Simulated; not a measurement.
```sh
dft run in.yaml --threads 2 --pin off --events-out ev --progress --plain --max-ram 4352MiB
```

```yaml
crystal:
  periodic: [false, false, false]
  atoms:
    - {symbol: C, position_ang: [-1.365895, 0.617713, -0.704570]}
    - {symbol: Si, position_ang: [2.816442, -1.394709, 0.989722]}
    - {symbol: N, position_ang: [1.452677, -0.741263, 0.540859]}
    - {symbol: H, position_ang: [-2.193265, 0.482875, -0.003358]}
    - {symbol: H, position_ang: [-1.218656, 1.686426, -0.879239]}
    - {symbol: H, position_ang: [-0.447811, 0.174799, -0.292044]}
    - {symbol: H, position_ang: [-1.620121, 0.134630, -1.651312]}
basis:
  gaussian: {orbitals: "def2-TZVPPD.json"}
total_charge: -1
correlation: {method: ccsd_t}
```

Describe the molecule in this file.

It has 7 atoms: 1 carbon, 4 hydrogen, 1 nitrogen and 1 silicon (CH₄NSi⁻). Judged by distances it falls into 2 fragments: CH4, SiN. Coordination: 1 C tetrahedral.

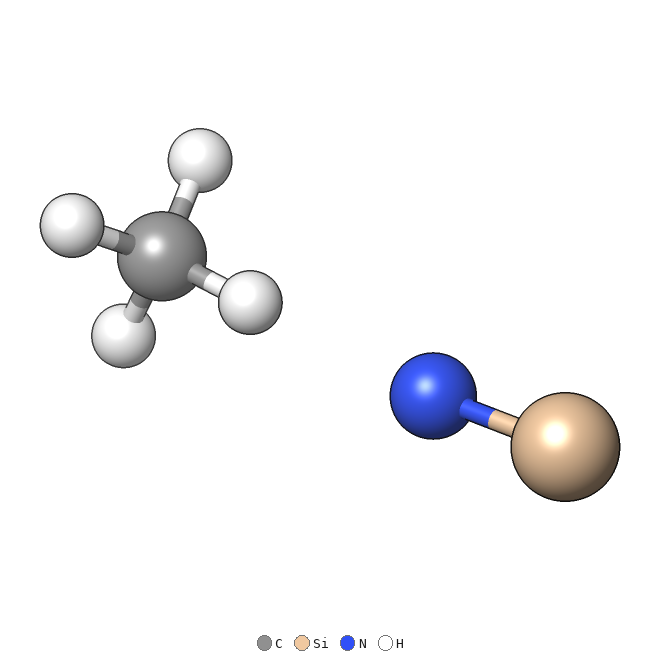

The CCSD(T)/def2-TZVPPD run behind this (7 atoms in its input) needed 44 s on 2 threads of Arm Neoverse V1. The host was shared, so the time is rough. The program was a development build.
